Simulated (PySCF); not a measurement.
**NMR shielding calculation of C2H7BF2Si2**

C2H7BF2Si2, SMILES FB(F)[SiH]1C[SiH2]C1, computed with GIAO PBE0/pcSseg-1 NMR shielding, non-relativistic, gas phase (PySCF 2.14.0).

The geometry comes from this level: GFN2-xTB. Figures and captions count atoms from 1; the log counts them from 0 in places.

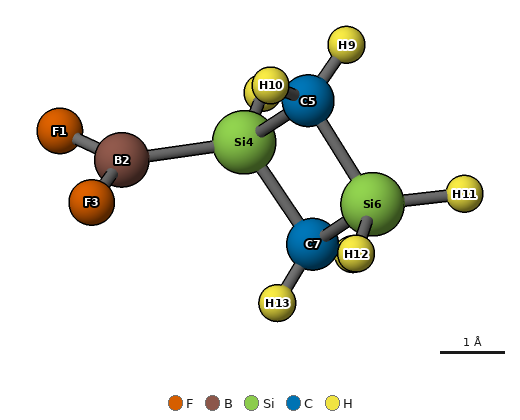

Fig. 1: The structure as given in the input (ball-and-stick view, seen at a tilt; atoms are numbered from 1 in the order of the input).

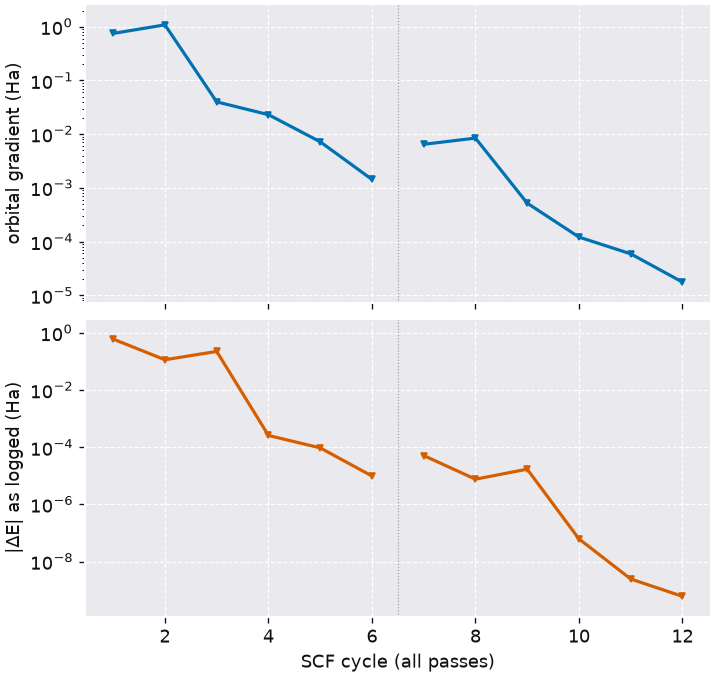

Fig. 2: Convergence of the self-consistent field: orbital gradient and size of the energy change against the SCF cycle. The dotted line marks the change from a coarse to the final integration grid. The first 6 cycles use a coarse grid, the final grid takes over at cycle 7, and the field converges after 12 cycles in all.

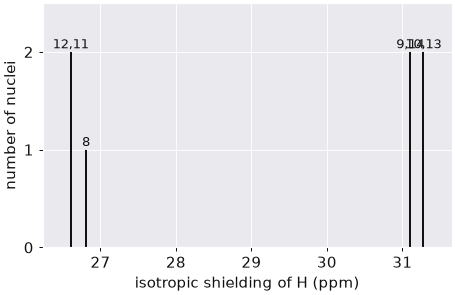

Fig. 3: Isotropic shieldings of the hydrogen nuclei in this fixed geometry, labelled by atom number; shielding grows to the right, so chemical shift grows to the left. The least shielded is H12 (26.6 ppm), the most shielded H13 (31.3 ppm).

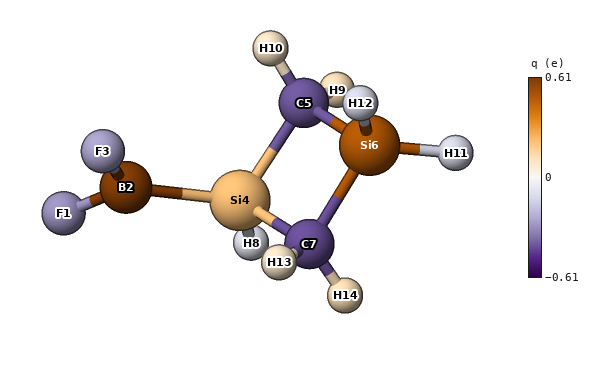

Fig. 4: ESP-fitted charges, as the colour of each atom (ball-and-stick view, seen at a tilt; atoms are numbered from 1 in the order of the input). By element: F −0.29 to −0.26, B +0.58, Si +0.21 to +0.48, C −0.42 to −0.40 and H −0.11 to +0.12 e.

The input and output of the run follow.

## Input file
```
{"job": {"kind": "nmr", "xc": "PBE0", "basis": "pcSseg-1"}, "charge": 0, "multiplicity": 1}
F      3.589565     0.488552    -0.271818
B      2.300592     0.779697    -0.233879
F      2.087018     2.075112    -0.387720
Si     0.863097    -0.542790     0.019053
C     -0.426871    -0.084327     1.378829
Si    -1.835187     0.104693     0.090024
C     -0.577412    -0.423095    -1.258429
H      1.341243    -1.929435     0.169088
H     -0.596991    -0.872223     2.106430
H     -0.205321     0.816777     1.945332
H     -2.954086    -0.821960     0.272605
H     -2.336222     1.472176    -0.056738
H     -0.433741     0.302662    -2.054824
H     -0.816360    -1.366310    -1.740119
```

The first line tells a small driver script what to run in PySCF; the rest is the geometry in Å.

Launch command:
```bash
OMP_NUM_THREADS=1 python <driver script> task.json out
```

## Output
```
coarse grid: 13024 points
cycle   1  E = -883.2889811382  dE =  6.104e-01  |g| = 7.511e-01  |ddm| = 3.441e+00
cycle   2  E = -883.1737119809  dE =  1.153e-01  |g| = 1.085e+00  |ddm| = 1.231e+00
cycle   3  E = -883.3997944120  dE = -2.261e-01  |g| = 3.994e-02  |ddm| = 7.865e-01
cycle   4  E = -883.4000534256  dE = -2.590e-04  |g| = 2.307e-02  |ddm| = 5.983e-02
cycle   5  E = -883.4001486150  dE = -9.519e-05  |g| = 7.208e-03  |ddm| = 1.997e-02
cycle   6  E = -883.4001584892  dE = -9.874e-06  |g| = 1.435e-03  |ddm| = 6.899e-03
final grid: 118288 points
cycle   7  E = -883.4479974947  dE = -5.130e-05  |g| = 6.471e-03  |ddm| = 1.994e-02
cycle   8  E = -883.4479898564  dE =  7.638e-06  |g| = 8.448e-03  |ddm| = 1.246e-02
cycle   9  E = -883.4480069621  dE = -1.711e-05  |g| = 5.194e-04  |ddm| = 7.489e-03
cycle  10  E = -883.4480070244  dE = -6.230e-08  |g| = 1.213e-04  |ddm| = 7.236e-04
cycle  11  E = -883.4480070269  dE = -2.458e-09  |g| = 5.915e-05  |ddm| = 1.592e-04
cycle  12  E = -883.4480070275  dE = -6.062e-10  |g| = 1.760e-05  |ddm| = 5.561e-05
converged SCF energy = -883.4480070275

GIAO shielding tensors (ppm)
atom      isotropic    diamagn.    paramagn.     s11        s22        s33       span
  0 F      198.834     465.635    -266.801     -8.171    255.574    349.100    357.271
  1 B       70.834     195.976    -125.142     44.017     83.338     85.148     41.131
  2 F      204.003     468.787    -264.784    -10.707    266.268    356.447    367.154
  3 Si     393.220     881.447    -488.227    359.581    390.393    429.685     70.104
  4 C      194.835     257.977     -63.142    179.045    202.121    203.339     24.294
  5 Si     372.017     880.304    -508.287    331.766    354.088    430.197     98.431
  6 C      194.906     257.986     -63.080    179.135    202.196    203.386     24.251
  7 H       26.809      29.496      -2.687     24.130     24.580     31.716      7.586
  8 H       31.102      30.936       0.166     27.357     27.537     38.412     11.055
  9 H       31.276      31.730      -0.454     27.246     28.407     38.176     10.930
 10 H       26.616      29.224      -2.608     23.411     24.567     31.869      8.458
 11 H       26.596      29.415      -2.819     23.792     24.553     31.442      7.649
 12 H       31.284      31.735      -0.450     27.251     28.415     38.186     10.935
 13 H       31.108      30.941       0.167     27.361     27.543     38.421     11.060
```

## Results in brief

```csv
quantity,value
outcome,converged
total energy,−883.448007 hartree
HOMO,−7.94 eV
LUMO,−1.49 eV
dipole moment,1.36 D
"isotropic shielding, F",198.8 to 204.0 ppm
"isotropic shielding, B",70.8 ppm
"isotropic shielding, Si",372.0 to 393.2 ppm
"isotropic shielding, C",194.8 to 194.9 ppm
"isotropic shielding, H",26.6 to 31.3 ppm
hardware,"1 CPU thread, shared host"
wall time,23 s
peak memory,0.75 GiB
```

Hardware: one thread of Arm Neoverse V1. The machine was shared with other jobs.
